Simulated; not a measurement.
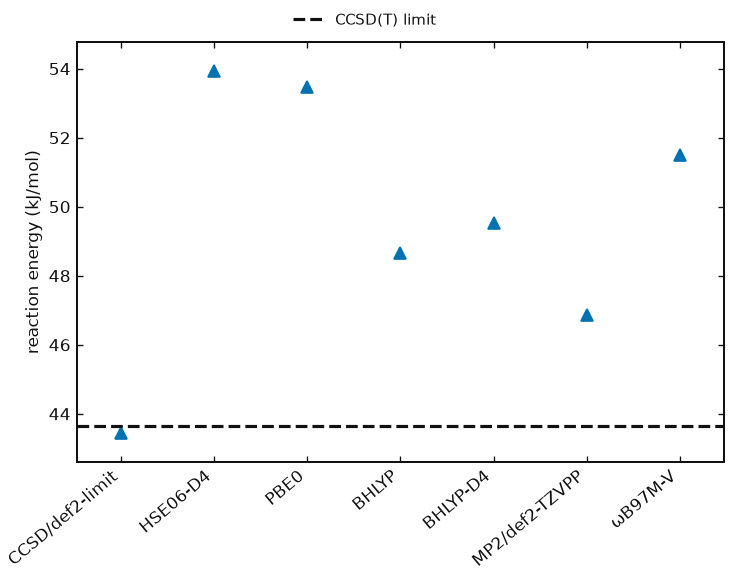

Electronic reaction energy of ScN₂H₄F ([NH2][Sc]([NH2])[F]) + SiNH₅SO (N[SiH](O)S) → ScN₃H₆ ([NH2][Sc]([NH2])[NH2]) + SiH₃SOF (O[SiH](F)S) (SMILES in brackets) at several levels (functionals in def2-TZVPP unless a basis is named), isolated molecules at PBE0-D4 triple-zeta geometries, minima by their frequencies, no zero-point or thermal terms. The line is frozen-core CCSD(T) at the basis limit (MP2 extrapolated from triple and quadruple zeta, plus CCSD(T) less MP2 in a smaller set). No dispersion term is added to PBE0 and BHLYP. The distance of MP2/def2-TZVPP to the limit includes basis error.

Q: What range do the values span, the line included?

A: From 43.4 kJ/mol (CCSD/def2-limit) to 53.9 kJ/mol (HSE06-D4).

Q: What do zero-point energy and temperature add?

A: Zero-point change −3.3 kJ/mol; at 298.15 K and 1 bar the CCSD(T) limit plus thermal terms gives an enthalpy of reaction of 41.1 and a free energy of 42.4 kJ/mol (harmonic PBE0-D4 modes, ideal gas).

Note: no scalar relativity up to krypton; outer-core shells are correlated without core-valence functions, which makes the correlated values less sure.
